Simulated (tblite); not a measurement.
# Frequency calculation, with input and output: C3H7B2F2N

- system: C3H7B2F2N, SMILES BN(B(F)F)C1CC1
- method: GFN2-xTB harmonic vibrations, gas phase (tblite 0.8.0)

It belongs to a series of runs on one base structure; here: H on B replaced by F.

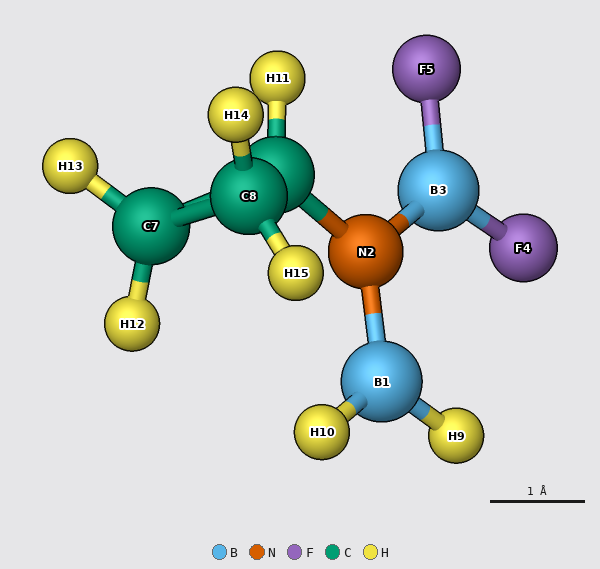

*The input geometry (ball-and-stick view, seen at a tilt; atoms are numbered from 1 in the order of the input).*

**Input**
```
{"job": {"kind": "ir", "xc": "GFN2-xTB", "basis": "xTB"}, "charge": 0, "multiplicity": 1}
B     -1.084847     1.121181    -0.823643
N     -0.871020    -0.060045    -0.070220
B     -1.958582    -0.885722     0.306314
F     -3.212704    -0.628642    -0.012776
F     -1.796383    -1.993738     1.016638
C      0.446416    -0.491418     0.355511
C      1.652379    -0.283022    -0.509925
C      1.498508     0.496321     0.760785
H     -2.180016     1.385941    -1.122248
H     -0.190485     1.802328    -1.134111
H      0.403550    -1.415334     0.917937
H      1.514603     0.238350    -1.443135
H      2.388882    -1.070527    -0.551033
H      2.127614     0.247939     1.601625
H      1.257670     1.544378     0.686369
```

The first line tells a small driver script what to run in tblite; the rest is the geometry in Å.

Command:
```bash
OMP_NUM_THREADS=1 python <driver script> task.json out
```

**The program's output**
```
mode    cm-1     km/mol
  1      69.2      0.64
  2      72.7      0.14
  3     187.0      2.33
  4     254.3      1.20
  5     307.2      0.48
  6     315.1      1.61
  7     340.7     10.75
  8     427.4      0.35
  9     484.8     19.03
 10     488.8     14.73
 11     570.1    101.87
 12     714.7      2.79
 13     794.3      1.14
 14     851.4    137.42
 15     855.1      6.06
 16     859.8      5.02
 17     971.6      2.36
 18     980.9     12.67
 19    1050.6     19.83
 20    1066.9      1.22
 21    1080.2      2.05
 22    1087.3      1.10
 23    1090.7      0.23
 24    1151.1      0.10
 25    1186.8     11.05
 26    1257.7     90.17
 27    1295.4    235.44
 28    1332.3    198.94
 29    1356.1    313.94
 30    1403.2    490.31
 31    1425.3      1.24
 32    1481.0     19.56
 33    2665.1     94.40
 34    2705.4    120.72
 35    3056.5     11.27
 36    3094.4     19.09
 37    3096.7     13.13
 38    3113.2      7.13
 39    3125.8     31.46
```

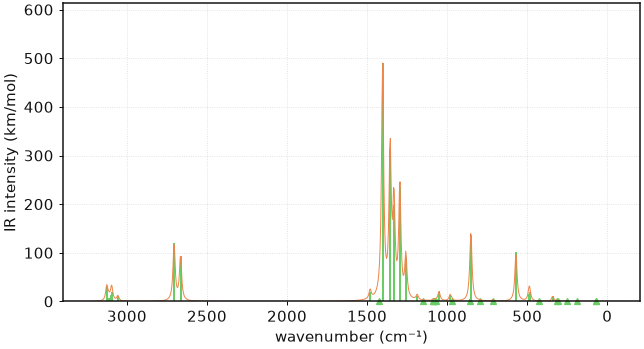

*Harmonic infrared spectrum, unscaled: sticks (degenerate modes added up, dark ones marked on the axis) with a Lorentzian envelope of 16 cm⁻¹ full width, scaled to the tallest stick.*

39 modes from 69 to 3126 cm⁻¹, none imaginary. The strongest line is at 1403 cm⁻¹ (490 km/mol).

**Summary**

```tsv
quantity	value
outcome	converged
total energy	−679.9321 eV
zero-point energy	68.1430 kcal/mol
hardware	1 CPU thread, shared host
wall time	0.63 s
peak memory	0.18 GiB
```

Hardware: one thread of Arm Neoverse N1. The machine was shared with other jobs.
